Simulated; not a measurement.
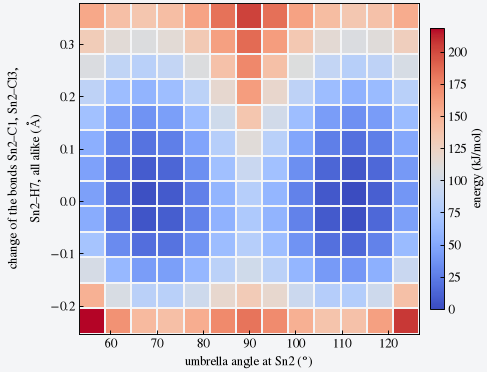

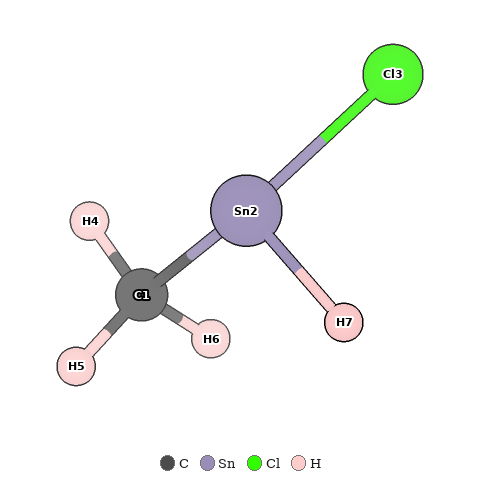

Energy landscape of CH₄ClSn, SMILES [CH3][SnH][Cl], spin multiplicity 2. 
- Coordinates scanned: (1) umbrella angle at Sn2 (between each of its bonds and their common axis; 90 is planar); (2) change of the bonds Sn2–C1, Sn2–Cl3, Sn2–H7, all alike.
- Nothing is relaxed (all other coordinates rigid).
- The scan uses a 13 × 13 grid.
- Points are written as (first, second).
- All energies are given in kJ/mol relative to the lowest grid point.
- Energies and slopes of some neighbouring points disagree (a jump in structure or state, or too coarse a mesh).
- Theory: UKS PBE0-D4/def2-TZVP.

In the figure: one coloured cell a grid point. The second picture is the structure at the lowest point.

Question: Where are the lowest and the highest points?

Answer: The lowest grid point is at (112.7°, 0.014 Å). Some other grid points that lie below all their computed neighbours, which need not make them true minima: (67.3°, 0.014 Å) (2.2 kJ/mol higher). The highest grid point, (56.0°, −0.229 Å), lies 218 kJ/mol above the lowest.

The values on the grid:

| second ↓, first → | 56.0 | 61.7 | 67.3 | 73.0 | 78.7 | 84.3 | 90.0 | 95.7 | 101.3 | 107.0 | 112.7 | 118.3 | 124.0 |
| --- | --- | --- | --- | --- | --- | --- | --- | --- | --- | --- | --- | --- | --- |
| 0.354 | 156 | 140 | 135 | 142 | 158 | 183 | 203 | 184 | 159 | 142 | 135 | 139 | 154 |
| 0.305 | 131 | 113 | 108 | 114 | 132 | 160 | 187 | 161 | 133 | 114 | 107 | 111 | 128 |
| 0.257 | 107 | 88 | 82 | 89 | 108 | 138 | 173 | 140 | 109 | 89 | 81 | 86 | 104 |
| 0.208 | 86 | 65 | 58 | 65 | 85 | 117 | 162 | 119 | 86 | 65 | 57 | 62 | 82 |
| 0.159 | 68 | 45 | 37 | 44 | 64 | 98 | 136 | 99 | 65 | 43 | 36 | 42 | 64 |
| 0.111 | 54 | 29 | 20 | 26 | 47 | 81 | 112 | 82 | 48 | 26 | 18 | 26 | 50 |
| 0.062 | 46 | 18 | 8 | 14 | 34 | 67 | 93 | 68 | 35 | 13 | 6 | 14 | 41 |
| 0.014 | 45 | 14 | 2 | 7 | 27 | 58 | 81 | 59 | 28 | 6 | 0 | 10 | 39 |
| −0.035 | 52 | 18 | 5 | 9 | 28 | 57 | 76 | 57 | 28 | 7 | 2 | 14 | 45 |
| −0.083 | 71 | 33 | 17 | 20 | 38 | 64 | 81 | 65 | 37 | 18 | 14 | 28 | 62 |
| −0.132 | 103 | 61 | 43 | 44 | 60 | 84 | 98 | 84 | 59 | 42 | 39 | 55 | 93 |
| −0.180 | 150 | 104 | 83 | 82 | 97 | 118 | 131 | 118 | 95 | 80 | 79 | 97 | 139 |
| −0.229 | 218 | 168 | 144 | 140 | 152 | 172 | 182 | 171 | 151 | 137 | 139 | 160 | 206 |

Each point was launched as `dft run input.yaml --threads 1 --pin off --max-ram 2560MiB --backend cpu --events-out ev --progress --plain --runs-dir out`. Time for the 169 points that were run: 29 min on 1 thread of Arm Neoverse V2 (shared host).
